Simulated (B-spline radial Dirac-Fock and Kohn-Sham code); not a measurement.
Pa²⁺ in the configuration [Rn] 5f2 6d1, inside a Watson sphere of charge −2 and radius 1.8 Å that stands in for a crystal. Computed with a B-spline radial atomic code: independent-particle Coulomb rates on relativistic LDA orbitals, configuration-average energies from Dirac–Fock.

A figure with this caption is to be made: «Auger groups that fill an N7 (4f7/2) hole, broadened by 1.0 eV full width. Kinetic energies count from the vacuum level; very weak lines are left out.» What will it show?

The strongest group is N7-O3O5 at 47.79 eV (27 % of the non-radiative width), followed by N7-O3O4 at 38.97 eV (9.8 %), N7-O5O7 at 249.1 eV (8.7 %), N7-O3O7 at 143.3 eV (7.0 %). The lines shown span 12.32 eV to 326.1 eV.

The result:

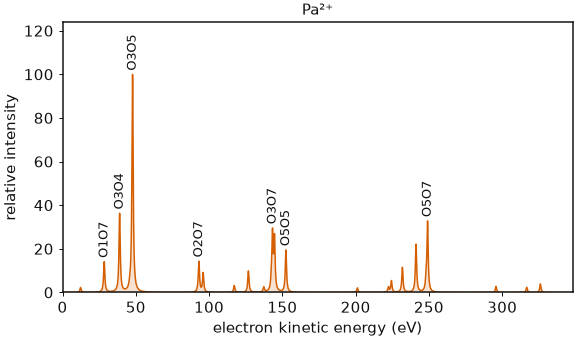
